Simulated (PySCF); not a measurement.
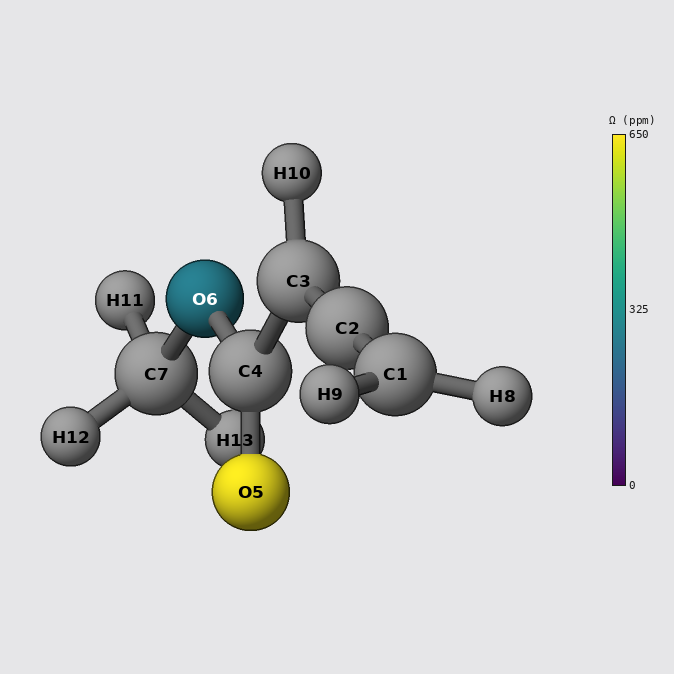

The O atoms are coloured by the span of their shielding tensor. Computed geometry: PBE0-D3(BJ)/def2-SVP optimisation. No frequency run is at hand to confirm it as a minimum. Method: GIAO PBE0/pcSseg-1 NMR shielding, non-relativistic, IEF-PCM tetrahydrofuran (PySCF 2.14.0). Principal shieldings σ11 ≤ σ22 ≤ σ33, span Ω = σ33 − σ11, skew κ = 3(σiso − σ22)/Ω.

**Which O atom has the most anisotropic shielding?**

O5, with a span of 642 ppm.

Give the shielding tensors of the O atoms.

| atom | σ11 | σ22 | σ33 | σiso | Ω | κ |
| --- | --- | --- | --- | --- | --- | --- |
| O5 | −312.9 | −204.5 | 328.9 | −62.8 | 641.8 | 0.66 |
| O6 | −41.6 | 220.8 | 233.3 | 137.5 | 274.9 | −0.91 |

Shieldings and span in ppm.

Timing: the PBE0/pcSseg-1 NMR shielding run behind this (13 atoms in its input) needed 29 s of wall time on one thread (processor not recorded).
